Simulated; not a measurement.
**Run report: Cl, single-point calculation**

The run: single-point calculation of Cl (Fd-3m, 2 atoms in the cell). Method and program: DFT, PBEsol, all-electron PAW with datasets made for the crystal, scalar-relativistic, no spin polarisation.

It belongs to a series of runs on one base structure; here: volume scaled by 1, crystal datasets. Figures and captions count atoms from 1; the log counts them from 0 in places.

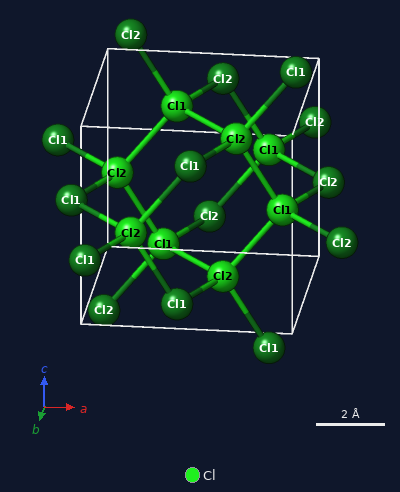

**Figure 1.** The structure as given in the input (ball-and-stick view of the cell 4 times as large as that of the calculation, set on its symmetry axes, seen at an oblique angle; neighbours outside the cell are drawn fainter; atoms are numbered from 1 in the order of the input). An atom can appear more than once, as a periodic image. Near neighbours in the periodic cell (some may lie outside the picture): Cl has 4 Cl at 2.73 Å.

**Key numbers**

| quantity | value |
| --- | --- |
| outcome | converged |
| space group (tolerance 0.01 Å) | Fd-3m (227) |
| electrons in bands (core shells apart) | 14 |
| free energy | −25077.1155 eV |
| Fermi energy | 0.667 eV |
| pressure | 0.04 GPa |
| largest force (length of the vector) | under 0.001 eV/Å |
| hardware | 1 thread of Arm Neoverse V1, 24 GiB of memory available, shared host |
| wall time | 4.7 s |
| peak memory | 0.31 GiB |

**The input**
```yaml
crystal:
  lattice:
    - [0.0, 3.1576342011, 3.1576342011]
    - [3.1576342011, 0.0, 3.1576342011]
    - [3.1576342011, 3.1576342011, 0.0]
  atoms:
    - { symbol: Cl, position: [-0.125, -0.125, -0.125] }
    - { symbol: Cl, position: [0.125, 0.125, 0.125] }
kpoints:
  mp_grid: { grid: [12, 12, 12] }
scf:
  occupations: { method: fermi_dirac, width: 0.1 }
hamiltonian:
  xc: pbesol
  pseudopotentials: { kind: all_electron, datasets: crystal }
output:
  forces: true
  stress: true
  eigenvalues: true
```

Launch command:
```bash
dft run input.yaml --threads 1 --pin off --max-ram 2048MiB --backend cpu --events-out ev --progress --plain --runs-dir out
```

**The program's output**
```
hamiltonian.pseudopotentials.datasets: crystal makes datasets for this crystal and solves the spheres of its atoms anew in each pass: cutoff 180.0 eV, the density's 720.0 eV; recipe e980ff3f240d.33, for an error of 0.50 meV an atom under PBE, 1.0 meV for the cell; an energy difference from a run of another recipe may be off by several times the error for the cell, under r2SCAN by more, where some 0.1 meV an atom stays at smaller errors; Cl in spheres of 1.365 Å, 7 of its electrons in bands
Engine: dft, aarch64-unknown-linux-gnu
Pseudopotentials: kind: all_electron
Pseudopotential: Cl, paw, valence charge 7, recommended cutoff 180 eV (normal), crystal/all_electron/pbesol/scalar/gaussian/Cl, Koelling and Harmon's equation, gaussian nucleus
Functional definition: PBEsol
  exchange = pbesol_x
  correlation = pbesol_c
Crystal: 2 atoms, lattice volume = 62.967 Å³
Basis set: ecut = 180 eV, 331 PW (Γ), exchange–correlation on 40×40×40 points (8 copies of the dense FFT grid, shifted against one another)
Bands: 11, of which v1, the nominal top of the filled ones, is band 7 counted from 1 (6 counted from 0)
Symmetry: 48 space group operations
Space group: Fd-3m (ITA 227), of the structure as read, at distance tolerance 4.0e-5 Å
k-points: 72 of 1728
Non-local potential: Cl, projectors of the file, l = 0: 1, l = 1: 2
PAW form: soft (Blöchl's): semilocal exchange-correlation on the pseudo side does not see the compensation charge
PAW one-centre angular grid: Cl, 110 points (default); XC on its mesh's 1979 points in the sphere
Initial density: superposition of atomic densities (neutral atoms: chi_scale 0, normalization atom)
Initial wavefunctions: pseudopotential atomic-orbital guess
Functional: x = pbesol(κ = 0.804, μ = 0.12345679012345678), c = pbesol(β = 0.046)
iter 1 solved again at ethr=1.84e-5 eV; its pass at ethr=1.00e-1 eV (dr2=2.57e-3 eV) is discarded
SCF iter   1: F=—  HF=-25077.113859 eV  |F-HF|=—  |Δ(HF+E_count)|=         —  Δρ=3.73e-3  dr2=7.24e-3  ethr=1.84e-5  ⟨swp⟩=10.5  Hψ=6250  notcnv=1
preconditioner: auto → LDOS  [metal: Δε(μ)=0.013 eV  Ē_g=12.597 eV  σ=0.100 eV  W_gap=0.03  n_scr=14 (ndim 8)  ℏωp=17.5 eV  f_vac=0.173  D(μ)=4.43/eV (n_scr^D=58)  β→1.0]
iter 2 solved again at ethr=8.06e-7 eV; its pass at ethr=1.84e-5 eV (dr2=1.13e-4 eV) is discarded
SCF iter   2: F=—  HF=-25077.115349 eV  |F-HF|=—  |Δ(HF+E_count)|=   1.49e-3  Δρ=7.01e-4  dr2=1.24e-4  ethr=8.06e-7  ⟨swp⟩=2.1  Hψ=4043  notcnv=0  defer=8
SCF iter   3: F=—  HF=-25077.115702 eV  |F-HF|=—  |Δ(HF+E_count)|=   3.53e-4  Δρ=1.03e-4  dr2=8.13e-6  ethr=8.06e-7  ⟨swp⟩=3.0  Hψ=1777  notcnv=0  defer=1
SCF iter   4: F=—  HF=-25077.115515 eV  |F-HF|=—  |Δ(HF+E_count)|=   1.87e-4  Δρ=3.05e-5  dr2=4.17e-7  ethr=5.81e-8  ⟨swp⟩=3.0  Hψ=1952  notcnv=0
SCF iter   5: F=—  HF=-25077.115516 eV  |F-HF|=—  |Δ(HF+E_count)|=   9.19e-7  Δρ=3.72e-6  dr2=1.35e-8  ethr=2.98e-9  ⟨swp⟩=3.0  Hψ=1700  notcnv=0
SCF iter   6: F=-25077.115523 eV  HF=-25077.115522 eV  |F-HF|=1.45e-7  |Δ(HF+E_count)|=   6.28e-6  Δρ=1.05e-5  dr2=1.22e-8  ethr=9.62e-11  ⟨swp⟩=3.0  Hψ=1949  notcnv=0
SCF 1 converged in 6 iterations: F = -25077.115522 eV  dr2 = 1.22e-8
  Residual-converged pass: ⟨swp⟩=2.0  Hψ=1130  notcnv=0  max |occ|·‖R‖ = 5.2e-6 eV (tolerance 5.3e-6 eV)  dr2=1.21e-8  dr2_onsite=1.00e-9  max |Δocc| = 8.3e-12
  greatest PAW one-centre occupation: 0.957 electrons in one spin orbital (limit 2), on the Cl atom at site 1 (counted from 0), in its partial waves of l = 0
```

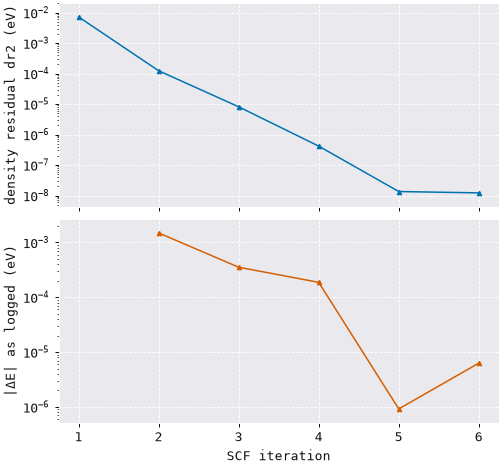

**Figure 2.** Convergence of the self-consistent field: density residual dr2 and size of the energy change against the SCF iteration. The residual falls at every step.

```
SCF converged after 6 iterations
Free energy (F): -25077.115522 eV
Harris-Foulkes:  -25077.115522 eV  (|F-HF|=1.45e-7)
Internal energy: -25076.973560 eV  (E = F + TS)
E sigma→0 (E₀):  -25077.044541 eV
Entropy (-TS):   -0.141963 eV (-70.981 meV/atom)
Past the cutoff: the bands carry plane waves up to 1.75 times it, of which those up to 1.5 times it add -0.000241 eV an atom, each by itself; the spheres take 0.000308 eV an atom off the energy for waves past 1.75 times it
By the cutoff:   a pressure is off by up to 0.006 GPa (1.2 times the spheres' own share and the shells' term, over an atom's volume, and 0.004 GPa: a bound that held against runs at twice the plane waves)
Past the cutoffs: a stress includes 0.0012 GPa for waves and charges beyond them, in addition to the slope of what the spheres take
In the spheres:  the bands' charges fall short by 6.6e-7 e at most (sound up to 1e-3)
Fermi energy:    0.666896 eV
--- Per-component energies (eV) ---
  E_band       = -70.004340
  E_kinetic    = 199.089933
  E_local      = -435.723720  (includes V_loc(G=0)·N_el)
  E_nonlocal   = 30.743137
  E_hartree    = 205.198578
  E_xc         = -118.608784
  E_vxc        = -154.697013  (∫ρ·V_xc dr)
  E_paw        = -25167.198495  (= ΣΔE_a)
  E_vpaw       = -931.188364  (= ΣTr[D̂ρ^β])
  E_ewald      = -601.847915
  E_smearing   = -0.141963  (= −TS)
  E_closure    = 811.373705  (closes the sum)
  Σ components = -25077.115522   (vs F -25077.115522, Δ=0.00e0)
  The terms above E_closure are by the made datasets' own strengths, without shells solved beside the bands.
--- Forces (eV/Å), atoms counted from 1 ---
  atom   1  Cl     0.00000000     0.00000000     0.00000000
  atom   2  Cl     0.00000000    -0.00000000    -0.00000000
  max |Σ_I F_I| component: 2.31e-18 eV/Å
--- Stress (GPa, compression-positive) ---
        0.036432       0.000000       0.000000
       -0.000000       0.036432       0.000000
        0.000000      -0.000000       0.036432
  P = ⅓ Tr σ = 0.0364 GPa (0.364 kbar)
--- Band table (eV; the first three rows and the last of 72) ---
  k-point 0: bands = ["-14.7690", "-11.9587", "-2.3236", "-2.3236", "-2.3236", "-0.2986", "-0.2986", "-0.2986", "6.9629"]
  k-point 1: bands = ["-14.7392", "-12.0049", "-2.3616", "-2.3616", "-2.3528", "-0.2624", "-0.2483", "-0.2483", "7.1134"]
  k-point 2: bands = ["-14.6529", "-12.1355", "-2.4571", "-2.4571", "-2.4398", "-0.1445", "-0.1198", "-0.1198", "7.5167"]
  k-point 71: bands = ["-13.5129", "-13.5129", "-3.3508", "-3.3508", "-1.0586", "-1.0586", "0.9305", "0.9305", "8.6300"]
```
